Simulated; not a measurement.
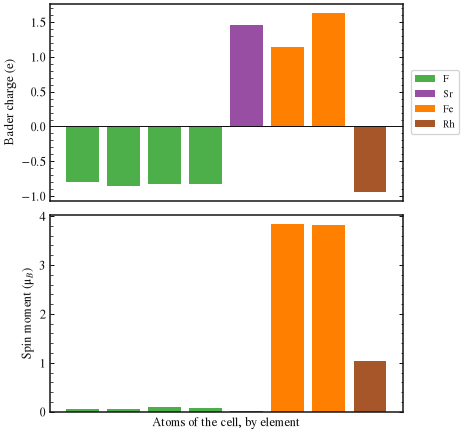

Bader charges of the atoms (positive: electrons lost), with their spin moments below. System: SrFe₂RhF₄ (interface cell), 8 atoms in the cell. Computed with an electronic-structure code: DFT with r2SCAN, PAW plane waves, Ueff = 6.88 eV on Fe d; Ueff = 1.99 eV on Rh d, spin-polarised, 4×5×2 k mesh, 500 eV cutoff, Fermi-Dirac smearing of 0.1 eV.

The Bader charges are Sr +1.46 e, Fe from +1.15 to +1.63 e, F from −0.85 to −0.80 e and Rh −0.94 e. Summed over the cell, Fe gives up most (2.8 e) and F takes most (3.3 e). The charges of the Fe atoms differ by up to 0.49 e, so they sit on unlike sites. The largest moments sit on Fe, up to 3.8 μB, all parallel; the cell's net moment is 9.0 μB.

Run time: the run behind this (8 atoms in its input) needed 4.2 min of wall time on one thread of Intel Xeon Platinum 8488C (Sapphire Rapids). The host was shared, and the program was a development build.
